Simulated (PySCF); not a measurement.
# MgHSe+, a cluster of ions: interaction energy, part 2 of 2

PySCF 2.14.0. Atoms count from 0, parts from 1. Earlier steps stand in the parts before.

### Step 6. Coupled-cluster interaction energy: CCSD(T) and MP2, 2.98 Å

The job: settings as JSON, then the geometry in Å.

```
{"job": {"kind": "intercc", "basis": "aug-cc-pVDZ", "basis_large": "aug-cc-pVTZ"}, "charge": 1, "multiplicity": 1, "parts": [{"atoms": "0-0", "charge": 2, "multiplicity": 1}, {"atoms": "1-2", "charge": -1, "multiplicity": 1}]}
Mg    -0.011616     0.098234    -0.039463
Se    -1.874206     0.024455     2.281042
H     -1.479367    -1.381580     2.513122
```

Method: CCSD(T)/aug-cc-pVDZ and MP2/aug-cc-pVTZ counterpoise interaction energy, frozen core, gas phase.

The log of the run:

```text
part 1, own basis, geometry of the cluster: E = -198.8294792488 (as before)

part 2, own basis, geometry of the cluster: E = -2400.4994881574 (as before)

part 1, own basis, relaxed alone: E = -198.8294792488 (as before)

part 2, own basis, relaxed alone: E = -2400.4995154607 (as before)

cluster
final grid: 4696 points
cycle   1  E = -2599.8011895571  dE = -1.218e-01  |g| = 2.025e-01  |ddm| = 1.867e+00
cycle   2  E = -2599.8190972967  dE = -1.791e-02  |g| = 9.427e-02  |ddm| = 5.161e-01
cycle   3  E = -2599.8235880409  dE = -4.491e-03  |g| = 3.749e-02  |ddm| = 2.393e-01
cycle   4  E = -2599.8251588602  dE = -1.571e-03  |g| = 1.596e-02  |ddm| = 1.485e-01
cycle   5  E = -2599.8256518028  dE = -4.929e-04  |g| = 4.717e-03  |ddm| = 1.133e-01
cycle   6  E = -2599.8256948445  dE = -4.304e-05  |g| = 9.759e-04  |ddm| = 3.421e-02
cycle   7  E = -2599.8256965240  dE = -1.679e-06  |g| = 2.126e-04  |ddm| = 7.414e-03
cycle   8  E = -2599.8256965875  dE = -6.357e-08  |g| = 8.537e-05  |ddm| = 1.037e-03
cycle   9  E = -2599.8256965948  dE = -7.250e-09  |g| = 2.472e-05  |ddm| = 3.612e-04
cycle  10  E = -2599.8256965957  dE = -9.372e-10  |g| = 6.416e-06  |ddm| = 1.414e-04
converged SCF energy = -2599.8256965957

part 1 in the basis of the cluster
final grid: 4696 points
cycle   1  E = -198.8294921944  dE = -1.294e-05  |g| = 5.684e-04  |ddm| = 6.104e-02
cycle   2  E = -198.8294922379  dE = -4.355e-08  |g| = 4.993e-05  |ddm| = 3.484e-03
cycle   3  E = -198.8294922383  dE = -3.828e-10  |g| = 4.384e-06  |ddm| = 3.546e-04
converged SCF energy = -198.8294922383

part 2 in the basis of the cluster
final grid: 4696 points
cycle   1  E = -2400.4992518681  dE = -2.726e-05  |g| = 1.143e-03  |ddm| = 1.146e-01
cycle   2  E = -2400.4992530574  dE = -1.189e-06  |g| = 3.313e-04  |ddm| = 1.448e-02
cycle   3  E = -2400.4992532081  dE = -1.507e-07  |g| = 1.787e-04  |ddm| = 3.259e-03
cycle   4  E = -2400.4992532264  dE = -1.834e-08  |g| = 4.586e-05  |ddm| = 6.779e-04
cycle   5  E = -2400.4992532308  dE = -4.360e-09  |g| = 1.371e-05  |ddm| = 3.191e-04
cycle   6  E = -2400.4992532311  dE = -3.852e-10  |g| = 3.906e-06  |ddm| = 9.293e-05
converged SCF energy = -2400.4992532311

Interaction energy (kcal/mol)
  counterpoise     -316.023
  uncorrected      -318.566
  dispersion part     0.000
  deformation         0.023
  binding          -316.001

Decomposition of the uncorrected value (kcal/mol)
  electrostatic    -232.278
  Pauli              12.196
  orbital           -91.786
  dispersion          0.000
  correlation        -6.698

Charge of each part in the cluster: 1.739 -0.739
part 1 in the basis of the cluster: E(HF) = -198.824285718  E2 = -0.003136713  E(CCSD corr) = -0.003094411  (T) = -0.000057027
part 2 in the basis of the cluster: E(HF) = -2400.427251124  E2 = -0.158180739  E(CCSD corr) = -0.172887290  (T) = -0.005790918
cluster: E(HF) = -2599.747032582  E2 = -0.167572540  E(CCSD corr) = -0.187647585  (T) = -0.007927530

Counterpoise interaction energy (kcal/mol)
  hf_small                -310.928
  mp2_small               -314.853
  ccsd_small              -318.249
  ccsdt_small             -319.554
  hf_large                -311.841
  mp2_large               -316.023
  scs_mp2_large           -317.566
  mp2_limit               -316.131
  ccsdt_less_mp2            -4.700
  ccsdt_limit_estimate    -320.832
  bsse_mp2_large             2.542
```

Wall time 19 s (1 thread of Arm Neoverse V2, shared host); peak memory 0.37 GiB.

Contacts at this geometry (a selection, picked against the atoms' radii; other short pairs can be missing):

```tsv
atoms	distance (Å)	kind (by distance and angle)	angle (°)
Mg0···Se1	2.98	coordination	–
```

Differences are taken before rounding.

```tsv
method	interaction energy (kcal/mol)	from CCSD(T), limit estimate (kcal/mol)
HF/aug-cc-pVDZ	-310.93	+9.90
MP2/aug-cc-pVDZ	-314.85	+5.98
CCSD/aug-cc-pVDZ	-318.25	+2.58
CCSD(T)/aug-cc-pVDZ	-319.55	+1.28
HF/aug-cc-pVTZ	-311.84	+8.99
MP2/aug-cc-pVTZ	-316.02	+4.81
SCS-MP2/aug-cc-pVTZ	-317.57	+3.27
MP2, extrapolated	-316.13	+4.70
CCSD(T), limit estimate	-320.83	0
```

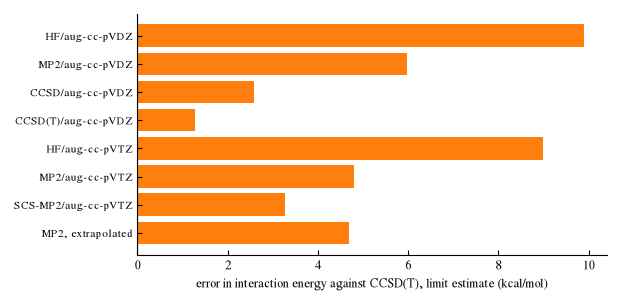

How far each level lands from CCSD(T), limit estimate.

In this run the core of Mg (2s2p) is correlated, in a basis without core functions; only the other cores are frozen.

### Step 7. Coupled-cluster interaction energy: CCSD(T) and MP2, 2.14 Å

Settings changed since step 6:

```diff
@@ -2,3 +2,3 @@
 Mg    -0.011616     0.098234    -0.039463
-Se    -1.874206     0.024455     2.281042
-H     -1.479367    -1.381580     2.513122
+Se    -1.352681     0.045113     1.631301
+H     -0.957842    -1.360922     1.863381
```

Level: CCSD(T)/aug-cc-pVDZ and MP2/aug-cc-pVTZ counterpoise interaction energy, frozen core, gas phase.

The log of the run:

```text
part 1, own basis, geometry of the cluster: E = -198.8294792488 (as before)

part 2, own basis, geometry of the cluster: E = -2400.4994881574 (as before)

part 1, own basis, relaxed alone: E = -198.8294792488 (as before)

part 2, own basis, relaxed alone: E = -2400.4995154607 (as before)

cluster
final grid: 4696 points
cycle   1  E = -2599.8354260816  dE = -1.493e-01  |g| = 2.094e-01  |ddm| = 3.499e+00
cycle   2  E = -2599.8478421949  dE = -1.242e-02  |g| = 6.041e-02  |ddm| = 5.990e-01
cycle   3  E = -2599.8492201171  dE = -1.378e-03  |g| = 1.374e-02  |ddm| = 1.855e-01
cycle   4  E = -2599.8494018016  dE = -1.817e-04  |g| = 5.070e-03  |ddm| = 8.107e-02
cycle   5  E = -2599.8494194793  dE = -1.768e-05  |g| = 2.001e-03  |ddm| = 2.022e-02
cycle   6  E = -2599.8494244357  dE = -4.956e-06  |g| = 5.870e-04  |ddm| = 1.361e-02
cycle   7  E = -2599.8494250025  dE = -5.668e-07  |g| = 1.402e-04  |ddm| = 5.185e-03
cycle   8  E = -2599.8494250349  dE = -3.241e-08  |g| = 3.657e-05  |ddm| = 1.191e-03
cycle   9  E = -2599.8494250366  dE = -1.730e-09  |g| = 1.106e-05  |ddm| = 2.234e-04
cycle  10  E = -2599.8494250367  dE = -1.196e-10  |g| = 3.695e-06  |ddm| = 5.749e-05
converged SCF energy = -2599.8494250367

part 1 in the basis of the cluster
final grid: 4696 points
cycle   1  E = -198.8295024613  dE = -2.321e-05  |g| = 9.090e-04  |ddm| = 1.303e-01
cycle   2  E = -198.8295025598  dE = -9.851e-08  |g| = 8.708e-05  |ddm| = 7.346e-03
cycle   3  E = -198.8295025608  dE = -1.040e-09  |g| = 7.211e-06  |ddm| = 8.449e-04
cycle   4  E = -198.8295025608  dE = -9.152e-12  |g| = 7.262e-07  |ddm| = 5.142e-05
converged SCF energy = -198.8295025608

part 2 in the basis of the cluster
final grid: 4696 points
cycle   1  E = -2400.4991610837  dE = -4.288e-05  |g| = 1.487e-03  |ddm| = 1.938e-01
cycle   2  E = -2400.4991626228  dE = -1.539e-06  |g| = 3.640e-04  |ddm| = 2.472e-02
cycle   3  E = -2400.4991627952  dE = -1.724e-07  |g| = 1.940e-04  |ddm| = 6.194e-03
cycle   4  E = -2400.4991628125  dE = -1.726e-08  |g| = 5.396e-05  |ddm| = 1.168e-03
cycle   5  E = -2400.4991628168  dE = -4.275e-09  |g| = 1.424e-05  |ddm| = 7.547e-04
cycle   6  E = -2400.4991628171  dE = -3.065e-10  |g| = 3.848e-06  |ddm| = 9.609e-05
converged SCF energy = -2400.4991628171

Interaction energy (kcal/mol)
  counterpoise     -330.113
  uncorrected      -336.497
  dispersion part     0.000
  deformation         0.023
  binding          -330.091

Decomposition of the uncorrected value (kcal/mol)
  electrostatic    -320.672
  Pauli              96.294
  orbital          -102.447
  dispersion          0.000
  correlation        -9.673

Charge of each part in the cluster: 1.895 -0.895
part 1 in the basis of the cluster: E(HF) = -198.824320920  E2 = -0.004049168  E(CCSD corr) = -0.004006050  (T) = -0.000075740
part 2 in the basis of the cluster: E(HF) = -2400.427358152  E2 = -0.160763841  E(CCSD corr) = -0.175599328  (T) = -0.006129910
cluster: E(HF) = -2599.768053062  E2 = -0.164797805  E(CCSD corr) = -0.180204798  (T) = -0.006448108

Counterpoise interaction energy (kcal/mol)
  hf_small                -324.030
  mp2_small               -324.020
  ccsd_small              -324.406
  ccsdt_small             -324.558
  hf_large                -326.782
  mp2_large               -330.113
  scs_mp2_large           -329.705
  mp2_limit               -331.520
  ccsdt_less_mp2            -0.538
  ccsdt_limit_estimate    -332.058
  bsse_mp2_large             6.383
```

It took 19 s on 1 thread of Arm Neoverse V2, shared host; peak memory 0.37 GiB.

Contacts at this geometry (a selection, picked against the atoms' radii; other short pairs can be missing):

```tsv
atoms	distance (Å)	kind (by distance and angle)	angle (°)
Mg0···Se1	2.14	bonding distance	–
Mg0···H2	2.58	inside the van der Waals sum	–
```

Differences are taken before rounding.

```tsv
method	interaction energy (kcal/mol)	from CCSD(T), limit estimate (kcal/mol)
HF/aug-cc-pVDZ	-324.03	+8.03
MP2/aug-cc-pVDZ	-324.02	+8.04
CCSD/aug-cc-pVDZ	-324.41	+7.65
CCSD(T)/aug-cc-pVDZ	-324.56	+7.50
HF/aug-cc-pVTZ	-326.78	+5.28
MP2/aug-cc-pVTZ	-330.11	+1.94
SCS-MP2/aug-cc-pVTZ	-329.70	+2.35
MP2, extrapolated	-331.52	+0.54
CCSD(T), limit estimate	-332.06	0
```

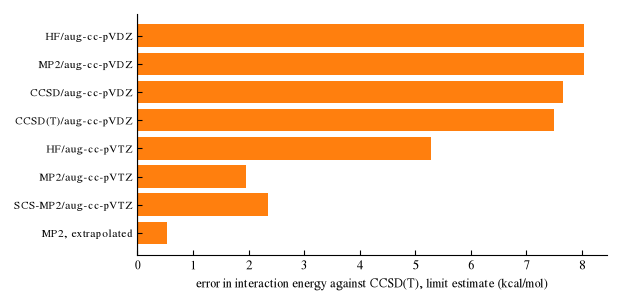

How far each level lands from CCSD(T), limit estimate.

In this run the core of Mg (2s2p) is correlated, in a basis without core functions; only the other cores are frozen.

### Step 8. Coupled-cluster interaction energy: CCSD(T) and MP2, 3.57 Å

Settings changed since step 7:

```diff
@@ -2,3 +2,3 @@
 Mg    -0.011616     0.098234    -0.039463
-Se    -1.352681     0.045113     1.631301
-H     -0.957842    -1.360922     1.863381
+Se    -2.246724     0.009700     2.745143
+H     -1.851885    -1.396336     2.977223
```

Method: CCSD(T)/aug-cc-pVDZ and MP2/aug-cc-pVTZ counterpoise interaction energy, frozen core, gas phase.

The log of the run:

```text
part 1, own basis, geometry of the cluster: E = -198.8294792488 (as before)

part 2, own basis, geometry of the cluster: E = -2400.4994881574 (as before)

part 1, own basis, relaxed alone: E = -198.8294792488 (as before)

part 2, own basis, relaxed alone: E = -2400.4995154607 (as before)

cluster
final grid: 4696 points
cycle   1  E = -2599.7341699872  dE = -1.040e-01  |g| = 3.032e-01  |ddm| = 2.084e+00
cycle   2  E = -2599.7591370005  dE = -2.497e-02  |g| = 2.216e-01  |ddm| = 9.573e-01
cycle   3  E = -2599.7779849880  dE = -1.885e-02  |g| = 4.503e-02  |ddm| = 4.622e-01
cycle   4  E = -2599.7801061153  dE = -2.121e-03  |g| = 2.290e-02  |ddm| = 1.690e-01
cycle   5  E = -2599.7807001605  dE = -5.940e-04  |g| = 4.148e-03  |ddm| = 1.176e-01
cycle   6  E = -2599.7807175242  dE = -1.736e-05  |g| = 8.185e-04  |ddm| = 2.158e-02
cycle   7  E = -2599.7807181255  dE = -6.013e-07  |g| = 2.811e-04  |ddm| = 3.243e-03
cycle   8  E = -2599.7807181755  dE = -5.001e-08  |g| = 4.572e-05  |ddm| = 9.530e-04
cycle   9  E = -2599.7807181779  dE = -2.370e-09  |g| = 1.107e-05  |ddm| = 2.228e-04
cycle  10  E = -2599.7807181781  dE = -1.969e-10  |g| = 4.274e-06  |ddm| = 5.265e-05
converged SCF energy = -2599.7807181781

part 1 in the basis of the cluster
final grid: 4696 points
cycle   1  E = -198.8294872040  dE = -7.955e-06  |g| = 4.061e-04  |ddm| = 4.653e-02
cycle   2  E = -198.8294872278  dE = -2.382e-08  |g| = 3.396e-05  |ddm| = 2.815e-03
cycle   3  E = -198.8294872280  dE = -1.793e-10  |g| = 2.831e-06  |ddm| = 2.706e-04
converged SCF energy = -198.8294872280

part 2 in the basis of the cluster
final grid: 4696 points
cycle   1  E = -2400.4992939737  dE = -1.935e-05  |g| = 9.589e-04  |ddm| = 7.105e-02
cycle   2  E = -2400.4992949646  dE = -9.909e-07  |g| = 3.043e-04  |ddm| = 1.181e-02
cycle   3  E = -2400.4992950990  dE = -1.344e-07  |g| = 1.626e-04  |ddm| = 3.063e-03
cycle   4  E = -2400.4992951169  dE = -1.794e-08  |g| = 4.061e-05  |ddm| = 7.668e-04
cycle   5  E = -2400.4992951207  dE = -3.784e-09  |g| = 1.276e-05  |ddm| = 2.977e-04
cycle   6  E = -2400.4992951210  dE = -3.583e-10  |g| = 3.408e-06  |ddm| = 8.822e-05
converged SCF energy = -2400.4992951210

Interaction energy (kcal/mol)
  counterpoise     -289.884
  uncorrected      -291.202
  dispersion part     0.000
  deformation         0.023
  binding          -289.861

Decomposition of the uncorrected value (kcal/mol)
  electrostatic    -192.241
  Pauli               3.077
  orbital           -94.448
  dispersion          0.000
  correlation        -7.590

Charge of each part in the cluster: 1.588 -0.588
part 1 in the basis of the cluster: E(HF) = -198.824261737  E2 = -0.002854320  E(CCSD corr) = -0.002807178  (T) = -0.000050940
part 2 in the basis of the cluster: E(HF) = -2400.427176762  E2 = -0.157390942  E(CCSD corr) = -0.172093381  (T) = -0.005676906
cluster: E(HF) = -2599.702399979  E2 = -0.171576725  E(CCSD corr) = -0.199873483  (T) = -0.011184540

Counterpoise interaction energy (kcal/mol)
  hf_small                -282.983
  mp2_small               -290.093
  ccsd_small              -298.653
  ccsdt_small             -302.077
  hf_large                -283.594
  mp2_large               -289.884
  scs_mp2_large           -293.457
  mp2_limit               -289.539
  ccsdt_less_mp2           -11.984
  ccsdt_limit_estimate    -301.523
  bsse_mp2_large             1.318
```

Run time: 19 s. Hardware: 1 thread of Arm Neoverse V2, shared host; peak memory 0.37 GiB.

Contacts at this geometry (a selection, picked against the atoms' radii; other short pairs can be missing):

```tsv
atoms	distance (Å)	kind (by distance and angle)	angle (°)
Mg0···Se1	3.57	inside the van der Waals sum	–
```

Differences are taken before rounding.

```tsv
method	interaction energy (kcal/mol)	from CCSD(T), limit estimate (kcal/mol)
HF/aug-cc-pVDZ	-282.98	+18.54
MP2/aug-cc-pVDZ	-290.09	+11.43
CCSD/aug-cc-pVDZ	-298.65	+2.87
CCSD(T)/aug-cc-pVDZ	-302.08	-0.55
HF/aug-cc-pVTZ	-283.59	+17.93
MP2/aug-cc-pVTZ	-289.88	+11.64
SCS-MP2/aug-cc-pVTZ	-293.46	+8.07
MP2, extrapolated	-289.54	+11.98
CCSD(T), limit estimate	-301.52	0
```

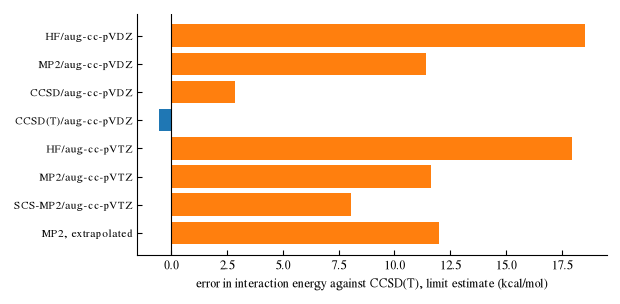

How far each level lands from CCSD(T), limit estimate.

In this run the core of Mg (2s2p) is correlated, in a basis without core functions; only the other cores are frozen.

### Step 9. Coupled-cluster interaction energy: CCSD(T) and MP2, 4.76 Å

Settings changed since step 8:

```diff
@@ -2,3 +2,3 @@
 Mg    -0.011616     0.098234    -0.039463
-Se    -2.246724     0.009700     2.745143
-H     -1.851885    -1.396336     2.977223
+Se    -2.991760    -0.019812     3.673345
+H     -2.596921    -1.425847     3.905425
```

Method: CCSD(T)/aug-cc-pVDZ and MP2/aug-cc-pVTZ counterpoise interaction energy, frozen core, gas phase.

The log of the run:

```text
part 1, own basis, geometry of the cluster: E = -198.8294792488 (as before)

part 2, own basis, geometry of the cluster: E = -2400.4994881574 (as before)

part 1, own basis, relaxed alone: E = -198.8294792488 (as before)

part 2, own basis, relaxed alone: E = -2400.4995154607 (as before)

cluster
final grid: 4696 points
cycle   1  E = -2599.3526595169  dE =  2.028e-01  |g| = 7.191e-01  |ddm| = 3.601e+00
cycle   2  E = -2599.3362528793  dE =  1.641e-02  |g| = 8.612e-01  |ddm| = 4.329e+00
cycle   3  E = -2599.5310193899  dE = -1.948e-01  |g| = 3.243e-01  |ddm| = 1.063e+00
cycle   4  E = -2599.5355148807  dE = -4.495e-03  |g| = 4.679e-01  |ddm| = 3.469e+00
cycle   5  E = -2599.6111640298  dE = -7.565e-02  |g| = 3.155e-01  |ddm| = 5.660e-01
cycle   6  E = -2599.6490011338  dE = -3.784e-02  |g| = 1.949e-01  |ddm| = 4.833e-01
cycle   7  E = -2599.6686365890  dE = -1.964e-02  |g| = 6.812e-02  |ddm| = 6.054e-01
cycle   8  E = -2599.6711855760  dE = -2.549e-03  |g| = 9.039e-03  |ddm| = 2.922e-01
cycle   9  E = -2599.6712323939  dE = -4.682e-05  |g| = 1.155e-03  |ddm| = 4.448e-02
cycle  10  E = -2599.6712333313  dE = -9.373e-07  |g| = 2.601e-04  |ddm| = 7.064e-03
cycle  11  E = -2599.6712334787  dE = -1.475e-07  |g| = 1.296e-04  |ddm| = 2.173e-03
cycle  12  E = -2599.6712569733  dE = -2.349e-05  |g| = 2.325e-03  |ddm| = 2.690e-02
cycle  13  E = -2599.6712334359  dE =  2.354e-05  |g| = 1.142e-05  |ddm| = 2.811e-02
cycle  14  E = -2599.6712334360  dE = -1.251e-10  |g| = 2.934e-06  |ddm| = 9.343e-05
converged SCF energy = -2599.6712334360

part 1 in the basis of the cluster
final grid: 4696 points
cycle   1  E = -198.8294824502  dE = -3.201e-06  |g| = 1.930e-04  |ddm| = 1.453e-02
cycle   2  E = -198.8294824555  dE = -5.357e-09  |g| = 1.281e-05  |ddm| = 7.239e-04
cycle   3  E = -198.8294824555  dE = -2.646e-11  |g| = 1.193e-06  |ddm| = 6.790e-05
converged SCF energy = -198.8294824555

part 2 in the basis of the cluster
final grid: 4696 points
cycle   1  E = -2400.4993547986  dE = -1.106e-05  |g| = 7.290e-04  |ddm| = 4.333e-02
cycle   2  E = -2400.4993554749  dE = -6.763e-07  |g| = 2.471e-04  |ddm| = 8.138e-03
cycle   3  E = -2400.4993555697  dE = -9.473e-08  |g| = 1.288e-04  |ddm| = 2.348e-03
cycle   4  E = -2400.4993555823  dE = -1.259e-08  |g| = 3.068e-05  |ddm| = 6.705e-04
cycle   5  E = -2400.4993555845  dE = -2.261e-09  |g| = 9.858e-06  |ddm| = 2.266e-04
cycle   6  E = -2400.4993555847  dE = -2.142e-10  |g| = 2.491e-06  |ddm| = 6.729e-05
converged SCF energy = -2400.4993555847

Interaction energy (kcal/mol)
  counterpoise     -197.154
  uncorrected      -197.657
  dispersion part     0.000
  deformation         0.023
  binding          -197.132

Decomposition of the uncorrected value (kcal/mol)
  electrostatic    -142.443
  Pauli               0.240
  orbital           -72.662
  dispersion          0.000
  correlation        17.209

Charge of each part in the cluster: 0.913 0.087
part 1 in the basis of the cluster: E(HF) = -198.824248954  E2 = -0.002738542  E(CCSD corr) = -0.002690396  (T) = -0.000048468
part 2 in the basis of the cluster: E(HF) = -2400.427112047  E2 = -0.156895439  E(CCSD corr) = -0.171625144  (T) = -0.005608843
```

Wall time 10 s (1 thread of Arm Neoverse V2, shared host); peak memory 0.37 GiB.

**What went wrong.** The run did not converge. Numbers from the part that failed are no properties of the molecule.

### Step 10. The curve

Counterpoise interaction energies (kcal/mol):

```tsv
Mg0···Se1 (Å)	HF	MP2 limit	CCSD(T) estimate	time
2.14	-326.8	-331.5	-332.1	19 s
2.26	-333.4	-337.9	-338.7	19 s
2.38	-334.9	-339.1	-340.3	19 s
2.62	-329.0	-333.1	-335.3	18 s
2.98	-311.8	-316.1	-320.8	19 s
3.57	-283.6	-289.5	-301.5	19 s
```

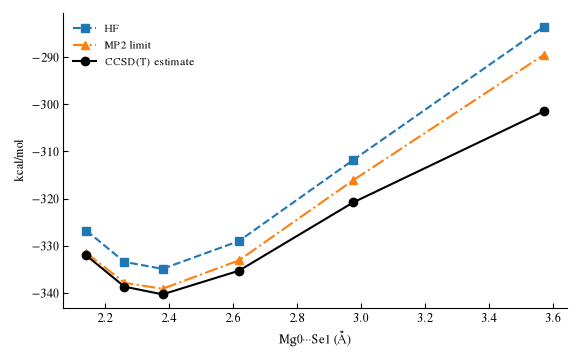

Interaction energy along the rigid scan.

### Step 11. Outcome

What follows sums up all 2 parts.

| quantity | value |
| --- | --- |
| point group | Cs |
| rotational constants (main isotopes) | 232.26, 4.82, 4.72 GHz |
| CCSD(T) estimate at 2.14 Å | -332.1 kcal/mol |
| CCSD(T) estimate at 2.26 Å | -338.7 kcal/mol |
| CCSD(T) estimate at 2.38 Å | -340.3 kcal/mol |
| CCSD(T) estimate at 2.62 Å | -335.3 kcal/mol |
| CCSD(T) estimate at 2.98 Å | -320.8 kcal/mol |
| CCSD(T) estimate at 3.57 Å | -301.5 kcal/mol |
| runs | 8, of which 1 failed and 0 ended on unsound input |

Over 3 steps the energy fell by 0.088 eV; of the close pairs, Mg0–Se1 changed most, 2.269 to 2.381 Å. At 3.57 Å a test (T1, the size of the triples or of CCSD(T) less MP2, charge moved between the parts) flags the run, so its CCSD(T) estimate is not taken as a benchmark. Along the rigid scan the CCSD(T) estimate is lowest at 2.38 Å (-340.3 kcal/mol), where MP2 at the limit misses it by +1.18 and Hartree-Fock by +5.42.
